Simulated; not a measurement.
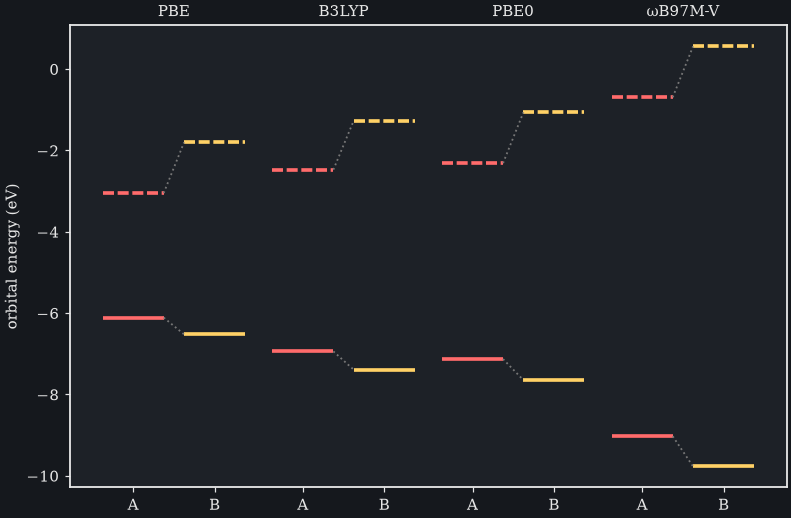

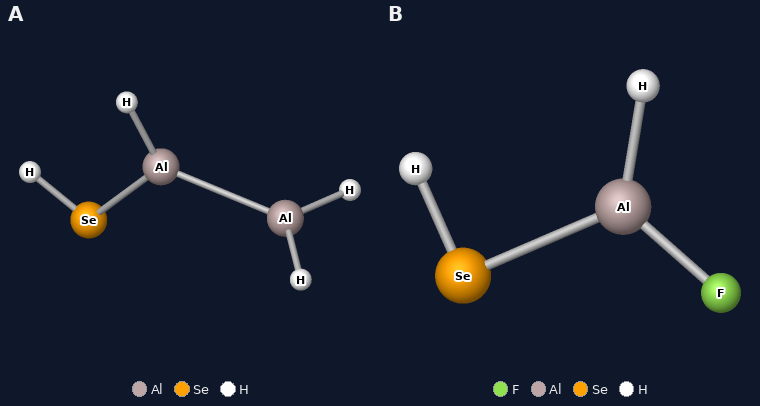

One change: A, Al₂H₄Se (SMILES [AlH2][AlH][SeH]), becomes B, AlH₂SeF (SMILES [F][AlH][SeH]). AlH₂ on Al is replaced by F. HOMO (solid) and LUMO (dashed) computed in def2-TZVPP at PBE0-D4/def2-TZVP geometries, both minima by their frequencies, gas phase. Empty levels above zero depend strongly on the basis.

### What does the change do to HOMO and LUMO?

PBE: the HOMO falls by 0.41 eV, the LUMO rises by 1.25 eV, and the separation goes from 3.06 to 4.72 eV. B3LYP: the HOMO falls by 0.45 eV, the LUMO rises by 1.21 eV, and the separation goes from 4.47 to 6.13 eV. PBE0: the HOMO falls by 0.52 eV, the LUMO rises by 1.25 eV, and the separation goes from 4.82 to 6.58 eV. ωB97M-V: the HOMO falls by 0.74 eV, the LUMO rises by 1.25 eV, and the separation goes from 8.33 to 10.33 eV.

### Do the functionals agree on the effect?

They agree on the direction for both levels; the HOMO shift lies between −0.74 and −0.41 eV and the LUMO shift between 1.21 and 1.25 eV, while the separations themselves differ by up to 5.6 eV between functionals.
